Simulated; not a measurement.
A series of calculations on Si₂H₄SOF₂

### Relaxation

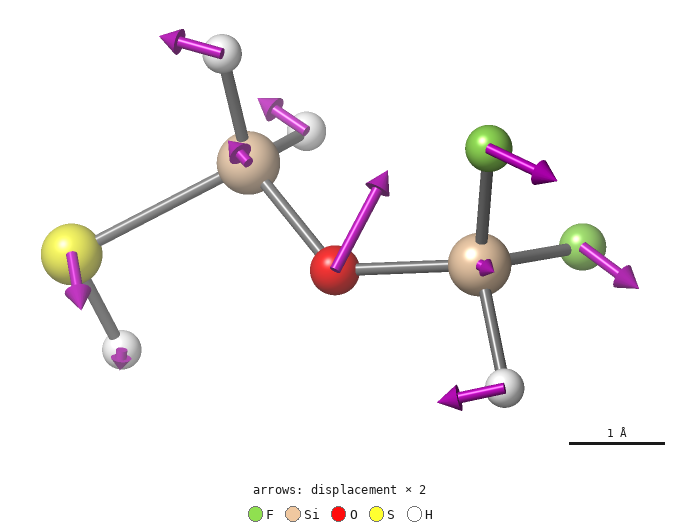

A relaxation of Si2H4SOF2. The starting structure is drawn; purple arrows show the displacements, magnified 2 times. The two geometries are superimposed by the best rigid fit.

A ball-and-stick model, seen at a tilt.

The run was meant to prepare an end point of a later path (torsion) calculation, from a guessed geometry; whether the relaxed structure still is that end point isn't judged here.

Theory: RKS PBE0/6-31G. Settings: no spin polarisation; force threshold 0.015 eV/Å; at most 40 steps.

What did the optimiser do to the structure, and how much energy did it gain?

After 8 geometry steps the energy has fallen by 11.8 kcal/mol. The largest force component goes from 4.2 to 0.0056 eV/Å. The O atom moves most after the best rigid fit: 0.62 Å. Largest moves by element: O 0.62 Å, F 0.46 Å, H 0.37 Å, S 0.36 Å, Si 0.19 Å. Among the contacts that change: F–Si 1.591 → 1.674 Å, F–Si 1.616 → 1.674 Å, S–Si 2.163 → 2.216 Å, H–Si 1.510 → 1.481 Å. Among the angles between lasting bonds that change: Si–O–Si 131.5° → 172.7°, O–Si–S 105.7° → 111.1°, O–Si–H 107.5° → 112.6°.

### Relaxation

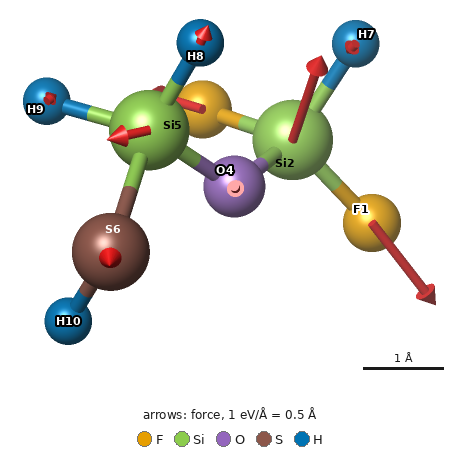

Starting geometry of Si₂H₄SOF₂ with the computed forces as red arrows. Style: ball-and-stick. Shown from a free direction.

The run was meant to prepare an end point of a later path (torsion) calculation, from a guessed geometry; whether the relaxed structure still is that end point isn't judged here.

Theory: RKS PBE0/6-31G.

Input
```yaml
crystal:
  periodic: [false, false, false]
  atoms:
    - { symbol: F, position_ang: [-0.4404, -2.5265, 0.6314] }
    - { symbol: Si, position_ang: [0.6599, -1.7083, -0.1764] }
    - { symbol: F, position_ang: [0.4683, -1.9837, -1.7568] }
    - { symbol: O, position_ang: [0.5614, -0.0797, 0.0907] }
    - { symbol: Si, position_ang: [1.51185, 1.20397, -0.45557] }
    - { symbol: S, position_ang: [0.60362, 2.99234, 0.35283] }
    - { symbol: H, position_ang: [2.0209, -2.1634, 0.2918] }
    - { symbol: H, position_ang: [2.87212, 1.10354, 0.08244] }
    - { symbol: H, position_ang: [1.44202, 1.34257, -1.95124] }
    - { symbol: H, position_ang: [-0.60715, 2.83011, -0.26055] }
basis:
  gaussian: { orbitals: "6-31G" }
hamiltonian:
  xc: pbe0
relax:
  f_tol: 0.015
  max_steps: 40
```

Run as
```bash
dft run input.yaml --threads 1 --pin off --max-ram 2048MiB --backend cpu --events-out ev --progress --plain --runs-dir out
```

Q: Is this structure relaxed? If not, where do the atoms go?

A: It isn't relaxed: the largest force vector, on Si2, is 3.21 eV/Å. The final displacements have little in common with the starting forces (cosine between the two patterns −0.09). After 29 accepted moves (30 points after the start) the energy has fallen by 56.5 kJ/mol. The largest force component goes from 2.9 to 0.011 eV/Å. The line search rejected the trial step at point 23 of the run, counted from 0. The forces were under the threshold at step 17 (counted from 0), but the run went on from there. F1 moves most after the best rigid fit: 1.15 Å. By element the largest moves are F 1.15 Å, H 1.12 Å, O 0.88 Å, S 0.49 Å, Si 0.32 Å. Near-neighbour distances that change, for instance: F1–Si2 1.591 → 1.675 Å, Si2–F3 1.616 → 1.674 Å, Si5–S6 2.163 → 2.216 Å, Si2–H7 1.510 → 1.480 Å. Bond angles that change, for instance: Si2–O4–Si5 131.5° → 167.7°, O4–Si5–S6 105.7° → 111.7°, O4–Si2–H7 107.5° → 112.6°.

### Path

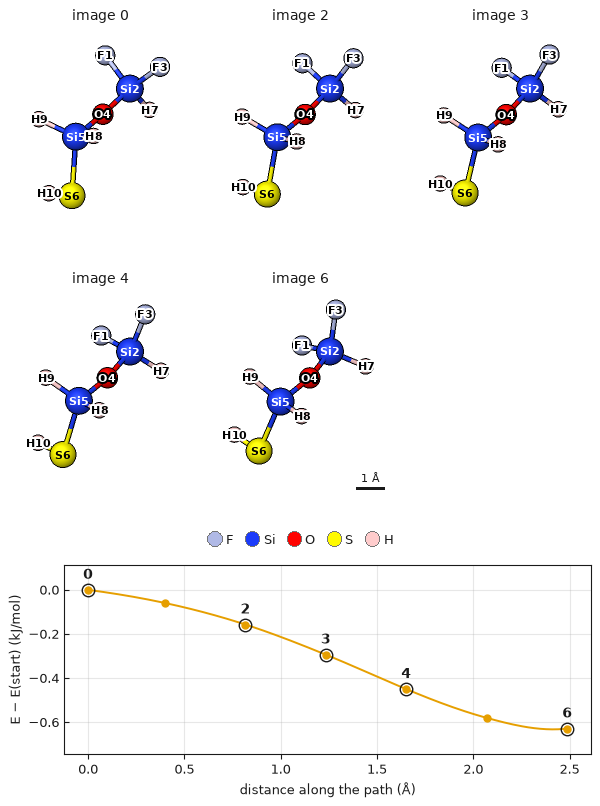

A nudged-elastic-band calculation for Si2H4SOF2. Images are numbered from 0 (start) to 6 (end). Style: ball-and-stick. Shown from a free direction.

These are results of RKS PBE0/6-31G, not measurements. Set-up: 5 movable images; climbing image; force threshold 0.05 eV/Å; iteration limit 38; starting path by image-dependent pair potential.

Describe the mechanism and the energy profile.

The motion is a rotation about the Si2–O4 bond by about 60°, with a turn of about 125° about O4–Si5. No bond forms or breaks between the ends. No barrier shows: the energy is highest at the start, and the end lies 0.63 kJ/mol below the start. The band converged in 5 iterations. The largest component of the band force went from 0.99 to 0.026 eV/Å.

Cost: 4.1 min on 1 thread of Arm Neoverse N1 (shared host), peak memory 0.18 GiB.
